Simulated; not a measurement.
**Molecular dynamics of AlH2BrF2 (part 1 of 4)**

System: AlH2BrF2.
Method: RHF/def2-SVP.

It belongs to a series of runs on one base structure; here: dynamics from the highest image of the converged band.

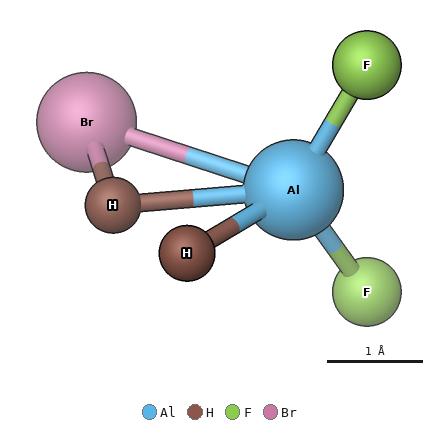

*The structure as given in the input (ball-and-stick view, seen at a tilt). Sticks mark near contacts.*

The input
```yaml
crystal:
  periodic: [false, false, false]
  atoms:
    - { symbol: Al, position_ang: [0.017031, -0.180881, 0.060215] }
    - { symbol: H, position_ang: [0.040956, 0.072605, 1.690936] }
    - { symbol: F, position_ang: [1.433063, 0.13559, -0.703309] }
    - { symbol: F, position_ang: [-1.424507, 0.121962, -0.659904] }
    - { symbol: Br, position_ang: [0.041915, -2.549053, 0.958693] }
    - { symbol: H, position_ang: [0.047239, -1.131925, 1.72807] }
basis:
  gaussian: { orbitals: def2-SVP }
hamiltonian:
  xc: hf
md:
  timestep: 0.5
  n_steps: 200
  ensemble: nve
  temperature: 100.0
  initial_velocities: maxwell_boltzmann
  seed: 7527
```

Machine: 1 thread of Arm Neoverse V2, 24 GiB of memory available, shared host.

Launch command:
```bash
dft run input.yaml --threads 1 --pin off --max-ram 2048MiB --backend cpu --events-out ev --progress --plain --runs-dir out
```

Output
```
Engine: dft, aarch64-unknown-linux-gnu
Functional definition: HF
  exchange = exact_x
  correlation = 0
881 factors; integrals over basis functions are off by at most 3.3e-4 eV
mean field evaluation 1: about -82010.5645 eV, gradient 3.9e1 eV
mean field evaluation 2: about -82010.5906 eV, gradient 3.9e1 eV
mean field evaluation 4: about -82013.5792 eV, gradient 1.7e0 eV
mean field evaluation 8: about -82013.6026 eV, gradient 9.7e-2 eV
mean field -82013.60267440 eV, -3013.9443074677 hartree, gradient 3.2e-5 eV, S^2 0.000000; 0 other end points of the search recorded, 0 dependent functions left out
the calculation of the forces begins
reference -82013.60267440 eV, -3013.9443074677 hartree; 34, 34 occupied and 54, 54 virtual orbitals, 881 factors
md step     0: t =     0.00 fs  T =   100.0 K  F+E_penalty+E_count = -82013.60267440 eV  E_kin = 0.051704 eV  conserved = -82013.55097040 eV  (35 SCF iters)
these checks for a lower state are left out or cut short: starts, cluster_reference, orbital_swaps, neighbouring_geometries, increment
881 factors; integrals over basis functions are off by at most 3.3e-4 eV
mean field evaluation 16: about -82013.6022 eV, gradient 2.8e-4 eV
mean field -82013.60221305 eV, -3013.9442905135 hartree, gradient 5.9e-5 eV, S^2 0.000000; 0 other end points of the search recorded, 0 dependent functions left out
the calculation of the forces begins
reference -82013.60221305 eV, -3013.9442905135 hartree; 34, 34 occupied and 54, 54 virtual orbitals, 881 factors
md step     1: t =     0.50 fs  T =    99.1 K  F+E_penalty+E_count = -82013.60221305 eV  E_kin = 0.051244 eV  conserved = -82013.55096884 eV  (33 SCF iters)
[... from here on the SCF iterations and repeated set-up lines of each step are left out, up to the last step ...]
md step     2: t =     1.00 fs  T =    96.4 K  F+E_penalty+E_count = -82013.60081198 eV  E_kin = 0.049847 eV  conserved = -82013.55096464 eV  (34 SCF iters)
md step     3: t =     1.50 fs  T =    92.0 K  F+E_penalty+E_count = -82013.59853708 eV  E_kin = 0.047579 eV  conserved = -82013.55095803 eV  (34 SCF iters)
md step     4: t =     2.00 fs  T =    86.2 K  F+E_penalty+E_count = -82013.59549275 eV  E_kin = 0.044543 eV  conserved = -82013.55094936 eV  (27 SCF iters)
md step     5: t =     2.50 fs  T =    79.1 K  F+E_penalty+E_count = -82013.59181634 eV  E_kin = 0.040877 eV  conserved = -82013.55093907 eV  (27 SCF iters)
md step     6: t =     3.00 fs  T =    71.1 K  F+E_penalty+E_count = -82013.58767122 eV  E_kin = 0.036744 eV  conserved = -82013.55092767 eV  (26 SCF iters)
md step     7: t =     3.50 fs  T =    62.5 K  F+E_penalty+E_count = -82013.58323872 eV  E_kin = 0.032323 eV  conserved = -82013.55091569 eV  (27 SCF iters)
md step     8: t =     4.00 fs  T =    53.8 K  F+E_penalty+E_count = -82013.57870948 eV  E_kin = 0.027806 eV  conserved = -82013.55090370 eV  (26 SCF iters)
md step     9: t =     4.50 fs  T =    45.2 K  F+E_penalty+E_count = -82013.57427469 eV  E_kin = 0.023382 eV  conserved = -82013.55089220 eV  (26 SCF iters)
md step    10: t =     5.00 fs  T =    37.2 K  F+E_penalty+E_count = -82013.57011772 eV  E_kin = 0.019236 eV  conserved = -82013.55088167 eV  (28 SCF iters)
md step    11: t =     5.50 fs  T =    30.0 K  F+E_penalty+E_count = -82013.56640653 eV  E_kin = 0.015534 eV  conserved = -82013.55087252 eV  (26 SCF iters)
md step    12: t =     6.00 fs  T =    24.0 K  F+E_penalty+E_count = -82013.56328738 eV  E_kin = 0.012422 eV  conserved = -82013.55086503 eV  (27 SCF iters)
md step    13: t =     6.50 fs  T =    19.4 K  F+E_penalty+E_count = -82013.56087997 eV  E_kin = 0.010021 eV  conserved = -82013.55085941 eV  (27 SCF iters)
md step    14: t =     7.00 fs  T =    16.3 K  F+E_penalty+E_count = -82013.55927422 eV  E_kin = 0.008418 eV  conserved = -82013.55085574 eV  (26 SCF iters)
md step    15: t =     7.50 fs  T =    14.8 K  F+E_penalty+E_count = -82013.55852890 eV  E_kin = 0.007675 eV  conserved = -82013.55085399 eV  (27 SCF iters)
md step    16: t =     8.00 fs  T =    15.1 K  F+E_penalty+E_count = -82013.55867198 eV  E_kin = 0.007818 eV  conserved = -82013.55085404 eV  (27 SCF iters)
md step    17: t =     8.50 fs  T =    17.1 K  F+E_penalty+E_count = -82013.55970262 eV  E_kin = 0.008847 eV  conserved = -82013.55085566 eV  (27 SCF iters)
md step    18: t =     9.00 fs  T =    20.8 K  F+E_penalty+E_count = -82013.56159481 eV  E_kin = 0.010736 eV  conserved = -82013.55085853 eV  (26 SCF iters)
md step    19: t =     9.50 fs  T =    26.0 K  F+E_penalty+E_count = -82013.56430244 eV  E_kin = 0.013440 eV  conserved = -82013.55086232 eV  (26 SCF iters)
md step    20: t =    10.00 fs  T =    32.7 K  F+E_penalty+E_count = -82013.56776543 eV  E_kin = 0.016899 eV  conserved = -82013.55086644 eV  (26 SCF iters)
md step    21: t =    10.50 fs  T =    40.7 K  F+E_penalty+E_count = -82013.57191774 eV  E_kin = 0.021047 eV  conserved = -82013.55087039 eV  (34 SCF iters)
md step    22: t =    11.00 fs  T =    49.9 K  F+E_penalty+E_count = -82013.57669613 eV  E_kin = 0.025823 eV  conserved = -82013.55087349 eV  (35 SCF iters)
md step    23: t =    11.50 fs  T =    60.3 K  F+E_penalty+E_count = -82013.58205104 eV  E_kin = 0.031176 eV  conserved = -82013.55087517 eV  (34 SCF iters)
md step    24: t =    12.00 fs  T =    71.7 K  F+E_penalty+E_count = -82013.58795831 eV  E_kin = 0.037084 eV  conserved = -82013.55087412 eV  (36 SCF iters)
md step    25: t =    12.50 fs  T =    84.3 K  F+E_penalty+E_count = -82013.59443538 eV  E_kin = 0.043566 eV  conserved = -82013.55086937 eV  (33 SCF iters)
md step    26: t =    13.00 fs  T =    98.1 K  F+E_penalty+E_count = -82013.60155889 eV  E_kin = 0.050699 eV  conserved = -82013.55085956 eV  (33 SCF iters)
md step    27: t =    13.50 fs  T =   113.4 K  F+E_penalty+E_count = -82013.60948719 eV  E_kin = 0.058644 eV  conserved = -82013.55084300 eV  (33 SCF iters)
md step    28: t =    14.00 fs  T =   130.9 K  F+E_penalty+E_count = -82013.61848773 eV  E_kin = 0.067670 eV  conserved = -82013.55081771 eV  (33 SCF iters)
md step    29: t =    14.50 fs  T =   151.2 K  F+E_penalty+E_count = -82013.62896938 eV  E_kin = 0.078188 eV  conserved = -82013.55078139 eV  (33 SCF iters)
md step    30: t =    15.00 fs  T =   175.6 K  F+E_penalty+E_count = -82013.64151901 eV  E_kin = 0.090787 eV  conserved = -82013.55073228 eV  (33 SCF iters)
md step    31: t =    15.50 fs  T =   205.5 K  F+E_penalty+E_count = -82013.65693566 eV  E_kin = 0.106266 eV  conserved = -82013.55066946 eV  (33 SCF iters)
md step    32: t =    16.00 fs  T =   243.0 K  F+E_penalty+E_count = -82013.67625097 eV  E_kin = 0.125656 eV  conserved = -82013.55059471 eV  (33 SCF iters)
md step    33: t =    16.50 fs  T =   290.5 K  F+E_penalty+E_count = -82013.70070804 eV  E_kin = 0.150191 eV  conserved = -82013.55051709 eV  (34 SCF iters)
md step    34: t =    17.00 fs  T =   350.4 K  F+E_penalty+E_count = -82013.73164170 eV  E_kin = 0.181183 eV  conserved = -82013.55045895 eV  (34 SCF iters)
md step    35: t =    17.50 fs  T =   424.9 K  F+E_penalty+E_count = -82013.77016790 eV  E_kin = 0.219702 eV  conserved = -82013.55046608 eV  (32 SCF iters)
md step    36: t =    18.00 fs  T =   514.3 K  F+E_penalty+E_count = -82013.81654477 eV  E_kin = 0.265927 eV  conserved = -82013.55061738 eV  (32 SCF iters)
md step    37: t =    18.50 fs  T =   615.2 K  F+E_penalty+E_count = -82013.86908765 eV  E_kin = 0.318066 eV  conserved = -82013.55102194 eV  (33 SCF iters)
md step    38: t =    19.00 fs  T =   717.5 K  F+E_penalty+E_count = -82013.92275641 eV  E_kin = 0.370994 eV  conserved = -82013.55176259 eV  (33 SCF iters)
md step    39: t =    19.50 fs  T =   803.8 K  F+E_penalty+E_count = -82013.96832512 eV  E_kin = 0.415589 eV  conserved = -82013.55273599 eV  (32 SCF iters)
md step    40: t =    20.00 fs  T =   853.2 K  F+E_penalty+E_count = -82013.99451960 eV  E_kin = 0.441118 eV  conserved = -82013.55340118 eV  (32 SCF iters)
md step    41: t =    20.50 fs  T =   857.8 K  F+E_penalty+E_count = -82013.99634400 eV  E_kin = 0.443542 eV  conserved = -82013.55280187 eV  (32 SCF iters)
md step    42: t =    21.00 fs  T =   845.9 K  F+E_penalty+E_count = -82013.98795070 eV  E_kin = 0.437339 eV  conserved = -82013.55061148 eV  (31 SCF iters)
md step    43: t =    21.50 fs  T =   881.4 K  F+E_penalty+E_count = -82014.00438856 eV  E_kin = 0.455739 eV  conserved = -82013.54864915 eV  (31 SCF iters)
md step    44: t =    22.00 fs  T =  1014.9 K  F+E_penalty+E_count = -82014.07418683 eV  E_kin = 0.524766 eV  conserved = -82013.54942069 eV  (33 SCF iters)
md step    45: t =    22.50 fs  T =  1225.1 K  F+E_penalty+E_count = -82014.18571742 eV  E_kin = 0.633445 eV  conserved = -82013.55227207 eV  (33 SCF iters)
md step    46: t =    23.00 fs  T =  1435.1 K  F+E_penalty+E_count = -82014.29635651 eV  E_kin = 0.742009 eV  conserved = -82013.55434713 eV  (33 SCF iters)
md step    47: t =    23.50 fs  T =  1582.0 K  F+E_penalty+E_count = -82014.37241574 eV  E_kin = 0.817977 eV  conserved = -82013.55443884 eV  (36 SCF iters)
md step    48: t =    24.00 fs  T =  1655.1 K  F+E_penalty+E_count = -82014.40898445 eV  E_kin = 0.855731 eV  conserved = -82013.55325331 eV  (33 SCF iters)
md step    49: t =    24.50 fs  T =  1682.8 K  F+E_penalty+E_count = -82014.42185235 eV  E_kin = 0.870072 eV  conserved = -82013.55178012 eV  (33 SCF iters)
md step    50: t =    25.00 fs  T =  1706.5 K  F+E_penalty+E_count = -82014.43288979 eV  E_kin = 0.882314 eV  conserved = -82013.55057548 eV  (33 SCF iters)
md step    51: t =    25.50 fs  T =  1761.7 K  F+E_penalty+E_count = -82014.46074577 eV  E_kin = 0.910885 eV  conserved = -82013.54986102 eV  (33 SCF iters)
md step    52: t =    26.00 fs  T =  1870.0 K  F+E_penalty+E_count = -82014.51663172 eV  E_kin = 0.966872 eV  conserved = -82013.54975994 eV  (33 SCF iters)
md step    53: t =    26.50 fs  T =  2033.9 K  F+E_penalty+E_count = -82014.60202449 eV  E_kin = 1.051609 eV  conserved = -82013.55041561 eV  (33 SCF iters)
md step    54: t =    27.00 fs  T =  2233.1 K  F+E_penalty+E_count = -82014.70655616 eV  E_kin = 1.154612 eV  conserved = -82013.55194400 eV  (32 SCF iters)
md step    55: t =    27.50 fs  T =  2423.1 K  F+E_penalty+E_count = -82014.80698938 eV  E_kin = 1.252850 eV  conserved = -82013.55413943 eV  (31 SCF iters)
md step    56: t =    28.00 fs  T =  2545.2 K  F+E_penalty+E_count = -82014.87189775 eV  E_kin = 1.315987 eV  conserved = -82013.55591095 eV  (32 SCF iters)
md step    57: t =    28.50 fs  T =  2561.8 K  F+E_penalty+E_count = -82014.87970247 eV  E_kin = 1.324570 eV  conserved = -82013.55513283 eV  (32 SCF iters)
md step    58: t =    29.00 fs  T =  2510.1 K  F+E_penalty+E_count = -82014.84875966 eV  E_kin = 1.297819 eV  conserved = -82013.55094060 eV  (32 SCF iters)
md step    59: t =    29.50 fs  T =  2506.3 K  F+E_penalty+E_count = -82014.84341022 eV  E_kin = 1.295867 eV  conserved = -82013.54754368 eV  (33 SCF iters)
md step    60: t =    30.00 fs  T =  2633.9 K  F+E_penalty+E_count = -82014.91164317 eV  E_kin = 1.361828 eV  conserved = -82013.54981481 eV  (32 SCF iters)
md step    61: t =    30.50 fs  T =  2836.7 K  F+E_penalty+E_count = -82015.02122600 eV  E_kin = 1.466682 eV  conserved = -82013.55454388 eV  (33 SCF iters)
md step    62: t =    31.00 fs  T =  2988.8 K  F+E_penalty+E_count = -82015.10169849 eV  E_kin = 1.545344 eV  conserved = -82013.55635441 eV  (33 SCF iters)
md step    63: t =    31.50 fs  T =  3027.6 K  F+E_penalty+E_count = -82015.12037576 eV  E_kin = 1.565380 eV  conserved = -82013.55499540 eV  (32 SCF iters)
md step    64: t =    32.00 fs  T =  2978.5 K  F+E_penalty+E_count = -82015.09263044 eV  E_kin = 1.540007 eV  conserved = -82013.55262321 eV  (33 SCF iters)
md step    65: t =    32.50 fs  T =  2905.1 K  F+E_penalty+E_count = -82015.05270418 eV  E_kin = 1.502035 eV  conserved = -82013.55066920 eV  (33 SCF iters)
md step    66: t =    33.00 fs  T =  2864.7 K  F+E_penalty+E_count = -82015.03074660 eV  E_kin = 1.481163 eV  conserved = -82013.54958317 eV  (33 SCF iters)
md step    67: t =    33.50 fs  T =  2890.8 K  F+E_penalty+E_count = -82015.04405448 eV  E_kin = 1.494638 eV  conserved = -82013.54941651 eV  (33 SCF iters)
md step    68: t =    34.00 fs  T =  2988.3 K  F+E_penalty+E_count = -82015.09523982 eV  E_kin = 1.545057 eV  conserved = -82013.55018318 eV  (33 SCF iters)
md step    69: t =    34.50 fs  T =  3133.2 K  F+E_penalty+E_count = -82015.17188715 eV  E_kin = 1.619988 eV  conserved = -82013.55189951 eV  (33 SCF iters)
md step    70: t =    35.00 fs  T =  3274.0 K  F+E_penalty+E_count = -82015.24710578 eV  E_kin = 1.692812 eV  conserved = -82013.55429338 eV  (36 SCF iters)
md step    71: t =    35.50 fs  T =  3344.6 K  F+E_penalty+E_count = -82015.28548049 eV  E_kin = 1.729295 eV  conserved = -82013.55618500 eV  (32 SCF iters)
md step    72: t =    36.00 fs  T =  3302.5 K  F+E_penalty+E_count = -82015.26280694 eV  E_kin = 1.707521 eV  conserved = -82013.55528564 eV  (32 SCF iters)
md step    73: t =    36.50 fs  T =  3187.2 K  F+E_penalty+E_count = -82015.19863811 eV  E_kin = 1.647931 eV  conserved = -82013.55070678 eV  (32 SCF iters)
md step    74: t =    37.00 fs  T =  3123.6 K  F+E_penalty+E_count = -82015.16218826 eV  E_kin = 1.615045 eV  conserved = -82013.54714333 eV  (33 SCF iters)
md step    75: t =    37.50 fs  T =  3198.5 K  F+E_penalty+E_count = -82015.20347297 eV  E_kin = 1.653735 eV  conserved = -82013.54973769 eV  (33 SCF iters)
md step    76: t =    38.00 fs  T =  3349.0 K  F+E_penalty+E_count = -82015.28626602 eV  E_kin = 1.731586 eV  conserved = -82013.55468028 eV  (33 SCF iters)
md step    77: t =    38.50 fs  T =  3444.7 K  F+E_penalty+E_count = -82015.33740068 eV  E_kin = 1.781059 eV  conserved = -82013.55634213 eV  (32 SCF iters)
md step    78: t =    39.00 fs  T =  3426.6 K  F+E_penalty+E_count = -82015.32644193 eV  E_kin = 1.771673 eV  conserved = -82013.55476914 eV  (37 SCF iters)
md step    79: t =    39.50 fs  T =  3326.6 K  F+E_penalty+E_count = -82015.27226425 eV  E_kin = 1.719959 eV  conserved = -82013.55230483 eV  (38 SCF iters)
md step    80: t =    40.00 fs  T =  3211.6 K  F+E_penalty+E_count = -82015.21092298 eV  E_kin = 1.660544 eV  conserved = -82013.55037941 eV  (29 SCF iters)
md step    81: t =    40.50 fs  T =  3139.1 K  F+E_penalty+E_count = -82015.17243168 eV  E_kin = 1.623032 eV  conserved = -82013.54939974 eV  (28 SCF iters)
md step    82: t =    41.00 fs  T =  3139.4 K  F+E_penalty+E_count = -82015.17256923 eV  E_kin = 1.623174 eV  conserved = -82013.54939545 eV  (27 SCF iters)
md step    83: t =    41.50 fs  T =  3212.6 K  F+E_penalty+E_count = -82015.21142343 eV  E_kin = 1.661047 eV  conserved = -82013.55037620 eV  (28 SCF iters)
md step    84: t =    42.00 fs  T =  3328.4 K  F+E_penalty+E_count = -82015.27324915 eV  E_kin = 1.720919 eV  conserved = -82013.55232982 eV  (28 SCF iters)
md step    85: t =    42.50 fs  T =  3428.8 K  F+E_penalty+E_count = -82015.32769461 eV  E_kin = 1.772844 eV  conserved = -82013.55485047 eV  (39 SCF iters)
md step    86: t =    43.00 fs  T =  3445.8 K  F+E_penalty+E_count = -82015.33805512 eV  E_kin = 1.781593 eV  conserved = -82013.55646253 eV  (39 SCF iters)
md step    87: t =    43.50 fs  T =  3347.0 K  F+E_penalty+E_count = -82015.28527116 eV  E_kin = 1.730544 eV  conserved = -82013.55472732 eV  (38 SCF iters)
md step    88: t =    44.00 fs  T =  3194.6 K  F+E_penalty+E_count = -82015.20133450 eV  E_kin = 1.651717 eV  conserved = -82013.54961762 eV  (38 SCF iters)
md step    89: t =    44.50 fs  T =  3123.5 K  F+E_penalty+E_count = -82015.16201485 eV  E_kin = 1.614978 eV  conserved = -82013.54703662 eV  (27 SCF iters)
md step    90: t =    45.00 fs  T =  3196.2 K  F+E_penalty+E_count = -82015.20338061 eV  E_kin = 1.652562 eV  conserved = -82013.55081833 eV  (28 SCF iters)
md step    91: t =    45.50 fs  T =  3320.4 K  F+E_penalty+E_count = -82015.27223188 eV  E_kin = 1.716756 eV  conserved = -82013.55547591 eV  (38 SCF iters)
md step    92: t =    46.00 fs  T =  3368.2 K  F+E_penalty+E_count = -82015.29777975 eV  E_kin = 1.741518 eV  conserved = -82013.55626141 eV  (34 SCF iters)
md step    93: t =    46.50 fs  T =  3302.6 K  F+E_penalty+E_count = -82015.26181988 eV  E_kin = 1.707597 eV  conserved = -82013.55422246 eV  (38 SCF iters)
md step    94: t =    47.00 fs  T =  3170.1 K  F+E_penalty+E_count = -82015.19077513 eV  E_kin = 1.639047 eV  conserved = -82013.55172766 eV  (37 SCF iters)
md step    95: t =    47.50 fs  T =  3039.9 K  F+E_penalty+E_count = -82015.12173865 eV  E_kin = 1.571774 eV  conserved = -82013.54996434 eV  (28 SCF iters)
md step    96: t =    48.00 fs  T =  2965.3 K  F+E_penalty+E_count = -82015.08240485 eV  E_kin = 1.533198 eV  conserved = -82013.54920673 eV  (27 SCF iters)
md step    97: t =    48.50 fs  T =  2969.9 K  F+E_penalty+E_count = -82015.08499639 eV  E_kin = 1.535538 eV  conserved = -82013.54945821 eV  (27 SCF iters)
md step    98: t =    49.00 fs  T =  3045.6 K  F+E_penalty+E_count = -82015.12542517 eV  E_kin = 1.574694 eV  conserved = -82013.55073091 eV  (27 SCF iters)
md step    99: t =    49.50 fs  T =  3153.4 K  F+E_penalty+E_count = -82015.18337918 eV  E_kin = 1.630429 eV  conserved = -82013.55295059 eV  (25 SCF iters)
md step   100: t =    50.00 fs  T =  3228.7 K  F+E_penalty+E_count = -82015.22484009 eV  E_kin = 1.669372 eV  conserved = -82013.55546802 eV  (38 SCF iters)
md step   101: t =    50.50 fs  T =  3206.4 K  F+E_penalty+E_count = -82015.21425462 eV  E_kin = 1.657856 eV  conserved = -82013.55639837 eV  (36 SCF iters)
md step   102: t =    51.00 fs  T =  3076.1 K  F+E_penalty+E_count = -82015.14388534 eV  E_kin = 1.590460 eV  conserved = -82013.55342511 eV  (37 SCF iters)
md step   103: t =    51.50 fs  T =  2930.1 K  F+E_penalty+E_count = -82015.06317452 eV  E_kin = 1.514979 eV  conserved = -82013.54819598 eV  (25 SCF iters)
md step   104: t =    52.00 fs  T =  2901.9 K  F+E_penalty+E_count = -82015.04788480 eV  E_kin = 1.500373 eV  conserved = -82013.54751185 eV  (25 SCF iters)
md step   105: t =    52.50 fs  T =  3007.7 K  F+E_penalty+E_count = -82015.10752601 eV  E_kin = 1.555108 eV  conserved = -82013.55241817 eV  (25 SCF iters)
md step   106: t =    53.00 fs  T =  3125.0 K  F+E_penalty+E_count = -82015.17191647 eV  E_kin = 1.615733 eV  conserved = -82013.55618390 eV  (36 SCF iters)
md step   107: t =    53.50 fs  T =  3143.2 K  F+E_penalty+E_count = -82015.18103066 eV  E_kin = 1.625155 eV  conserved = -82013.55587592 eV  (36 SCF iters)
md step   108: t =    54.00 fs  T =  3054.6 K  F+E_penalty+E_count = -82015.13284297 eV  E_kin = 1.579367 eV  conserved = -82013.55347600 eV  (38 SCF iters)
```

Time and hardware: the run behind this (6 atoms in its input) took 5.1 min of wall time on one thread of Arm Neoverse V2. The machine was shared, and the program was a development build.
